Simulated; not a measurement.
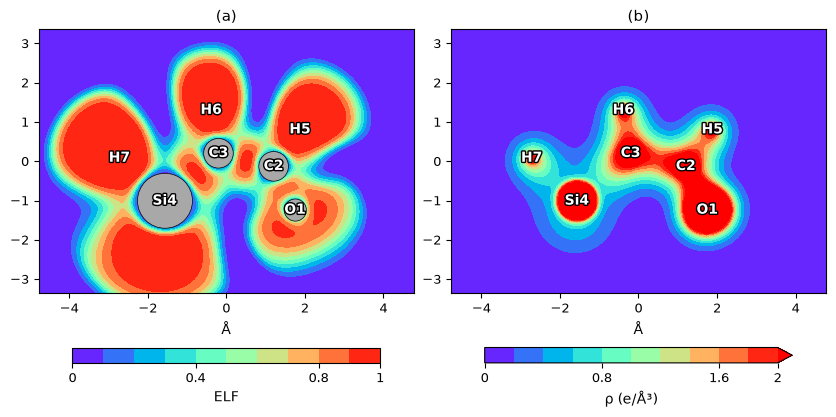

Figure 1: C2H3OSi (charge −1). (a) ELF; (b) total electron density on the molecular plane. Grey discs cover the atomic cores in the ELF map.

The highest occupied orbital lies above zero, a sign that basis and functional describe the outermost electron poorly.

All numbers below come from an electronic-structure code, RKS PBE/def2-SVP.

The calculation's input:

```
crystal:
  periodic: [false, false, false]
  atoms:
    - { symbol: O, position_ang: [-1.55162, 0.05467, -1.37618] }
    - { symbol: C, position_ang: [-0.98727, 0.51234, -0.35649] }
    - { symbol: C, position_ang: [0.17009, 0.08843, 0.25109] }
    - { symbol: Si, position_ang: [1.10207, -1.32414, -0.41902] }
    - { symbol: H, position_ang: [-1.49166, 1.40273, 0.14701] }
    - { symbol: H, position_ang: [0.4792, 0.64601, 1.14257] }
    - { symbol: H, position_ang: [2.27919, -1.38004, 0.61101] }
total_charge: -1
basis:
  gaussian: { orbitals: def2-SVP }
hamiltonian:
  xc: pbe
relax:
  f_tol: 0.02
  max_steps: 50
output:
  orbitals: {}
```

Launched as:

```sh
dft run input.yaml --threads 1 --pin off --max-ram 2048MiB --backend cpu --events-out ev --progress --plain --runs-dir out
```

The fields are those of the relaxed geometry.

Interpret the plot.

Answer.
- Atoms in the plane: O, C, Si and H.
- C–O (1.24 Å): ρ at the midpoint is about 3.1 e/Å³; the ELF peaks at about 0.85 between the atoms: a shared but strongly polarised pair.
- C–C (1.44 Å): the density is about 1.9 e/Å³ at the midpoint; the ELF peaks at about 0.95 between the atoms; localised, covalent bonding.
- C–Si (1.82 Å): ρ at the midpoint is about 0.97 e/Å³; the ELF peaks at about 0.95 between the atoms: a covalent bond.
- C–H (1.11 Å): the density is about 1.8 e/Å³ at the midpoint; the ELF climbs to about 1 towards the hydrogen, as it does in any bond to H; a covalent bond by its length.
- Si–H (1.58 Å): ρ is about 0.63 e/Å³ halfway; the ELF climbs to about 1 towards the hydrogen.
- The ELF also peaks beside Si4 and O1, away from the bonds: lone-pair regions.

Cost: the PBE/def2-SVP relaxation behind this (7 atoms in its input) needed 12 s of wall time on one thread of Arm Neoverse V2, with a peak memory of 0.13 GiB. The host was shared, and the program was a development build.
